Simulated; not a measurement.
## C4H11Ge: geometry relaxation (part 1 of 2)

System: C4H11Ge, multiplicity 2.
Method: wB97X-V/def2-SVP, UKS.

Figures and captions count atoms from 1; the log counts them from 0 in places.

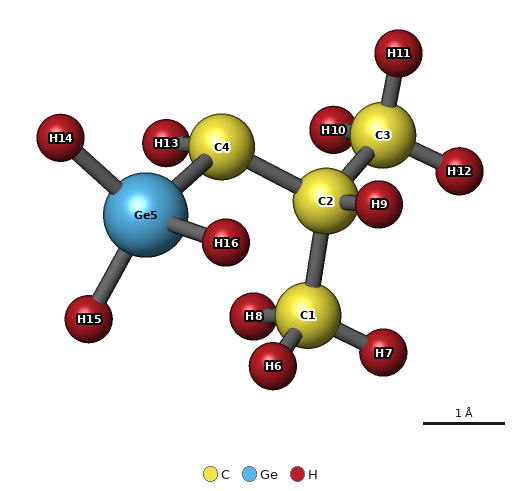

**Figure 1.** The input geometry (ball-and-stick view, seen at a tilt; atoms are numbered from 1 in the order of the input). Sticks mark near contacts. Bond lengths as drawn: C–C 1.52 to 1.53 Å, C–Ge 1.96 Å, C–H 1.09 to 1.10 Å and Ge–H 1.54 Å.

**Input file**
```yaml
crystal:
  periodic: [false, false, false]
  atoms:
    - {symbol: C, position_ang: [-1.065300, 0.017030, 1.152400]}
    - {symbol: C, position_ang: [0.340480, -0.122320, 0.586260]}
    - {symbol: C, position_ang: [1.025400, -1.359130, 1.152850]}
    - {symbol: C, position_ang: [0.339950, -0.164700, -0.940670]}
    - {symbol: Ge, position_ang: [-0.357840, 1.442150, -1.825170]}
    - {symbol: H, position_ang: [-1.552680, 0.937300, 0.820530]}
    - {symbol: H, position_ang: [-1.049160, 0.026690, 2.244940]}
    - {symbol: H, position_ang: [-1.693240, -0.822160, 0.835830]}
    - {symbol: H, position_ang: [0.919680, 0.755880, 0.900570]}
    - {symbol: H, position_ang: [0.479460, -2.264940, 0.870230]}
    - {symbol: H, position_ang: [2.047150, -1.455690, 0.777150]}
    - {symbol: H, position_ang: [1.069230, -1.323890, 2.244770]}
    - {symbol: H, position_ang: [-0.243350, -1.023440, -1.291830]}
    - {symbol: H, position_ang: [0.040890, 1.437230, -3.312590]}
    - {symbol: H, position_ang: [-1.892890, 1.528870, -1.742710]}
    - {symbol: H, position_ang: [0.232900, 2.701760, -1.161270]}
basis:
  gaussian: {orbitals: def2-SVP}
relax: {}
magnetization: {spin_polarized: true, initial_magnetization: 1}
hamiltonian: {xc: {name: wB97X-V}}
```

Hardware: 8 threads of Arm Neoverse V1, 24 GiB of memory available, shared host.

Launch command:
```bash
dft run input.yaml --threads 8 --pin off --max-ram 17400MiB --events-out events.jsonl --progress --plain --runs-dir runs
```

**Output**
```
The last accepted step is kept in runs//last_step.txt (removed where the run ends without a failure and the disk answers)
Functional definition: wB97X-V
  name "wB97X-V"
  parameter omega = 0.3/bohr
  parameter cx = 0.167
  parameter cx1 = 0.603
  parameter cx2 = 1.194
  parameter css0 = 0.556
  parameter css1 = -0.257
  parameter cos0 = 1.219
  parameter cos1 = -1.850
  parameter b = 6.0
  parameter c = 0.01
  exchange = spin_sum(e_x_unif_sr(omega)*poly(b97_u_x, 1 - cx, cx1, cx2)) + cx*exact_x_sr(omega) + exact_x_lr(omega)
  correlation = spin_sum(e_c_pw_same_spin*poly(b97_u_same, css0, css1))
      + integral(e_c_pw_opposite_spin*poly(b97_u_opposite, cos0, cos1)) + vv10(b, c)
1616 factors; integrals over basis functions are off by at most 3.5e-4 eV
497 factors; integrals over basis functions are off by at most 4.0e-7 eV
mean field evaluation 1: about -60823.7125 eV, gradient 2.7e1 eV
mean field evaluation 2: about -60825.5621 eV, gradient 2.0e1 eV
mean field evaluation 4: about -60827.2837 eV, gradient 1.2e0 eV
mean field evaluation 8: about -60827.3162 eV, gradient 4.9e-2 eV
mean field evaluation 16: about -60827.3162 eV, gradient 1.9e-4 eV
mean field -60827.31624081 eV, -2235.3626416141 hartree, gradient 7.8e-5 eV, S^2 0.753508; 0 other end points of the search recorded, 0 dependent functions left out
the calculation of the forces begins
reference -60827.31623879 eV, -2235.3626415398 hartree; 34, 33 occupied and 109, 110 virtual orbitals, 1616 factors
relax step   1: F+E_penalty+E_count = -60827.31624081 eV  Δ(F+E_penalty+E_count) = +0.000e0 eV  max|allowed force component| = 1.758e0 eV/Å  Δτ_max = 0.0000 Å  (32 SCF iters, accepted)
these checks for a lower state are left out or cut short: starts, cluster_reference, orbital_swaps, neighbouring_geometries, increment
1616 factors; integrals over basis functions are off by at most 3.7e-4 eV
497 factors; integrals over basis functions are off by at most 4.2e-7 eV
mean field -60827.49754312 eV, -2235.3693043510 hartree, gradient 2.6e-5 eV, S^2 0.754371; 0 other end points of the search recorded, 0 dependent functions left out
[... from here on the field's lines of each further geometry are left out, up to the last ...]
relax step   2: F+E_penalty+E_count = -60827.49754312 eV  Δ(F+E_penalty+E_count) = -1.813e-1 eV  max|allowed force component| = 1.509e0 eV/Å  Δτ_max = 0.1906 Å  (35 SCF iters, accepted)
relax step   3: F+E_penalty+E_count = -60827.59548090 eV  Δ(F+E_penalty+E_count) = -9.794e-2 eV  max|allowed force component| = 5.595e-1 eV/Å  Δτ_max = 0.0812 Å  (31 SCF iters, accepted)
relax step   4: F+E_penalty+E_count = -60827.63052999 eV  Δ(F+E_penalty+E_count) = -3.505e-2 eV  max|allowed force component| = 1.589e-1 eV/Å  Δτ_max = 0.1088 Å  (34 SCF iters, accepted)
relax step   5: F+E_penalty+E_count = -60827.63667878 eV  Δ(F+E_penalty+E_count) = -6.149e-3 eV  max|allowed force component| = 4.309e-2 eV/Å  Δτ_max = 0.0717 Å  (31 SCF iters, accepted)
relax step   6: F+E_penalty+E_count = -60827.63730214 eV  Δ(F+E_penalty+E_count) = -6.234e-4 eV  max|allowed force component| = 1.155e-2 eV/Å  Δτ_max = 0.0281 Å  (31 SCF iters, accepted)
relax step   7: F+E_penalty+E_count = -60827.63778183 eV  Δ(F+E_penalty+E_count) = -4.797e-4 eV  max|allowed force component| = 3.931e-2 eV/Å  Δτ_max = 0.0489 Å  (31 SCF iters, accepted)
relax step   8: F+E_penalty+E_count = -60827.63817485 eV  Δ(F+E_penalty+E_count) = -3.930e-4 eV  max|allowed force component| = 4.386e-2 eV/Å  Δτ_max = 0.0744 Å  (31 SCF iters, accepted)
relax step   9: F+E_penalty+E_count = -60827.63835151 eV  Δ(F+E_penalty+E_count) = -1.767e-4 eV  max|allowed force component| = 9.731e-2 eV/Å  Δτ_max = 0.0711 Å  (32 SCF iters, accepted)
relax step  10: F+E_penalty+E_count = -60827.63870074 eV  Δ(F+E_penalty+E_count) = -3.492e-4 eV  max|allowed force component| = 8.445e-2 eV/Å  Δτ_max = 0.0107 Å  (30 SCF iters, accepted)
relax step  11: F+E_penalty+E_count = -60827.63905070 eV  Δ(F+E_penalty+E_count) = -3.500e-4 eV  max|allowed force component| = 9.020e-3 eV/Å  Δτ_max = 0.0225 Å  (29 SCF iters, accepted)
relax step  12: F+E_penalty+E_count = -60827.63932344 eV  Δ(F+E_penalty+E_count) = -2.727e-4 eV  max|allowed force component| = 1.674e-2 eV/Å  Δτ_max = 0.0472 Å  (31 SCF iters, accepted)
relax step  13: F+E_penalty+E_count = -60827.63816316 eV  Δ(F+E_penalty+E_count) = +1.160e-3 eV  max|allowed force component| = 1.325e-1 eV/Å  Δτ_max = 0.1763 Å  (35 SCF iters, rejected (line search))
relax step  14: F+E_penalty+E_count = -60827.63969891 eV  Δ(F+E_penalty+E_count) = -3.755e-4 eV  max|allowed force component| = 2.029e-2 eV/Å  Δτ_max = 0.0845 Å  (31 SCF iters, accepted)
relax step  15: F+E_penalty+E_count = -60827.63970372 eV  Δ(F+E_penalty+E_count) = -4.803e-6 eV  max|allowed force component| = 5.781e-2 eV/Å  Δτ_max = 0.0954 Å  (31 SCF iters, accepted)
relax step  16: F+E_penalty+E_count = -60827.64005532 eV  Δ(F+E_penalty+E_count) = -3.516e-4 eV  max|allowed force component| = 2.629e-2 eV/Å  Δτ_max = 0.0191 Å  (29 SCF iters, accepted)
relax step  17: F+E_penalty+E_count = -60827.64027743 eV  Δ(F+E_penalty+E_count) = -2.221e-4 eV  max|allowed force component| = 1.010e-2 eV/Å  Δτ_max = 0.0210 Å  (29 SCF iters, accepted)
relax step  18: F+E_penalty+E_count = -60827.64063535 eV  Δ(F+E_penalty+E_count) = -3.579e-4 eV  max|allowed force component| = 1.789e-2 eV/Å  Δτ_max = 0.0856 Å  (31 SCF iters, accepted)
relax step  19: F+E_penalty+E_count = -60827.63820310 eV  Δ(F+E_penalty+E_count) = +2.432e-3 eV  max|allowed force component| = 1.735e-1 eV/Å  Δτ_max = 0.1985 Å  (33 SCF iters, rejected (line search))
relax step  20: F+E_penalty+E_count = -60827.51129876 eV  Δ(F+E_penalty+E_count) = +1.293e-1 eV  max|allowed force component| = 1.881e0 eV/Å  Δτ_max = 0.0439 Å  (34 SCF iters, rejected (line search))
relax step  21: F+E_penalty+E_count = -60827.64080464 eV  Δ(F+E_penalty+E_count) = -1.693e-4 eV  max|allowed force component| = 3.759e-3 eV/Å  Δτ_max = 0.0199 Å  (28 SCF iters, accepted)
relax step  22: F+E_penalty+E_count = -60827.64119692 eV  Δ(F+E_penalty+E_count) = -3.923e-4 eV  max|allowed force component| = 2.013e-2 eV/Å  Δτ_max = 0.0857 Å  (31 SCF iters, accepted)
relax step  23: F+E_penalty+E_count = -60827.64088568 eV  Δ(F+E_penalty+E_count) = +3.112e-4 eV  max|allowed force component| = 9.047e-2 eV/Å  Δτ_max = 0.0980 Å  (30 SCF iters, rejected (line search))
relax step  24: F+E_penalty+E_count = -60827.64138665 eV  Δ(F+E_penalty+E_count) = -1.897e-4 eV  max|allowed force component| = 3.046e-2 eV/Å  Δτ_max = 0.0471 Å  (31 SCF iters, accepted)
relax step  25: F+E_penalty+E_count = -60827.64146634 eV  Δ(F+E_penalty+E_count) = -7.969e-5 eV  max|allowed force component| = 5.693e-2 eV/Å  Δτ_max = 0.0691 Å  (31 SCF iters, accepted)
relax step  26: F+E_penalty+E_count = -60827.64163845 eV  Δ(F+E_penalty+E_count) = -1.721e-4 eV  max|allowed force component| = 3.900e-2 eV/Å  Δτ_max = 0.0054 Å  (25 SCF iters, accepted)
relax step  27: F+E_penalty+E_count = -60827.64180663 eV  Δ(F+E_penalty+E_count) = -1.682e-4 eV  max|allowed force component| = 2.618e-3 eV/Å  Δτ_max = 0.0125 Å  (28 SCF iters, accepted)
the calculation of the forces begins
reference -60827.64196185 eV, -2235.3746116416 hartree; 34, 33 occupied and 109, 110 virtual orbitals, 1616 factors
relax step  28: F+E_penalty+E_count = -60827.64196394 eV  Δ(F+E_penalty+E_count) = -1.573e-4 eV  max|allowed force component| = 6.215e-3 eV/Å  Δτ_max = 0.0435 Å  (31 SCF iters, accepted)
```

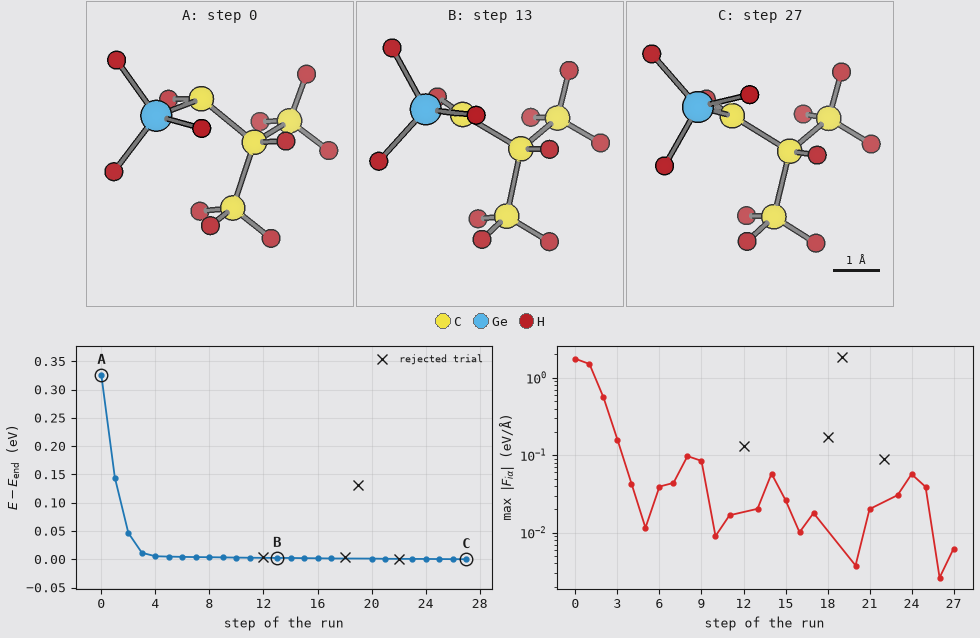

**Figure 2.** Frames of the relaxation (ball-and-stick view, seen at a tilt) above the curves, on which the letters mark them (the first geometry is step 0 here and step 1 in the log).

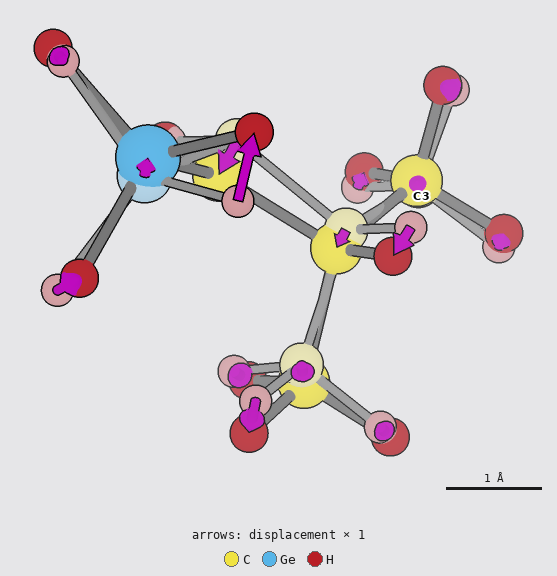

**Figure 3.** Start (faint) and end (solid) with the displacements as pink arrows, at true length (ball-and-stick view, seen at a tilt). The two geometries are laid on each other by the best rigid fit. Over 27 geometry steps the energy falls by 0.326 eV. Largest force component: 1.8 eV/Å at the start, 0.0062 eV/Å at the end. The line search rejected the trial steps at points 12, 18, 19, 22 (counted from 0) and went back. The largest move after the best rigid fit is that of H16, 0.76 Å. Largest moves by element: H 0.76 Å, C 0.42 Å, Ge 0.22 Å. Among the contacts that change: C4–Ge5 1.962 → 1.926 Å, C2–C4 1.528 → 1.505 Å, C1–C2 1.522 → 1.542 Å, C1–H6 1.093 → 1.102 Å. Among the angles that change: Ge5–C4–H13 107.9° → 119.4°, C2–C4–Ge5 115.3° → 124.2°, C2–C4–H13 110.0° → 116.0°. (Atoms are counted from 1 in the order of the input.)

```
1616 factors; integrals over basis functions are off by at most 3.6e-4 eV
497 factors; integrals over basis functions are off by at most 4.2e-7 eV
mean field -60827.64196394 eV, -2235.3746117184 hartree, gradient 3.7e-5 eV, S^2 0.754166; 1 other end points of the search recorded, 0 dependent functions left out
the calculation of the forces begins
reference -60827.64196185 eV, -2235.3746116416 hartree; 34, 33 occupied and 109, 110 virtual orbitals, 1616 factors
Total energy: -60827.64196185 eV, -2235.3746116416 hartree
Atom 0 at    -1.224041    -0.201305     1.358963 Å, force    -0.003527    -0.000148     0.002879 eV/Å
Atom 1 at     0.129270    -0.084428     0.629815 Å, force     0.002420     0.002242    -0.001516 eV/Å
Atom 2 at     1.082870    -1.202808     1.074394 Å, force     0.002577    -0.000658     0.002791 eV/Å
Atom 3 at    -0.071426    -0.098593    -0.861991 Å, force    -0.002519    -0.001141    -0.002638 eV/Å
Atom 4 at    -0.185314     1.484098    -1.952832 Å, force     0.001247     0.003409    -0.003078 eV/Å
```

Run time: the run behind this (16 atoms in its input) needed 2.9 min (wall time) on 8 threads of Arm Neoverse V1. The machine was shared with other jobs. The program was a development build.
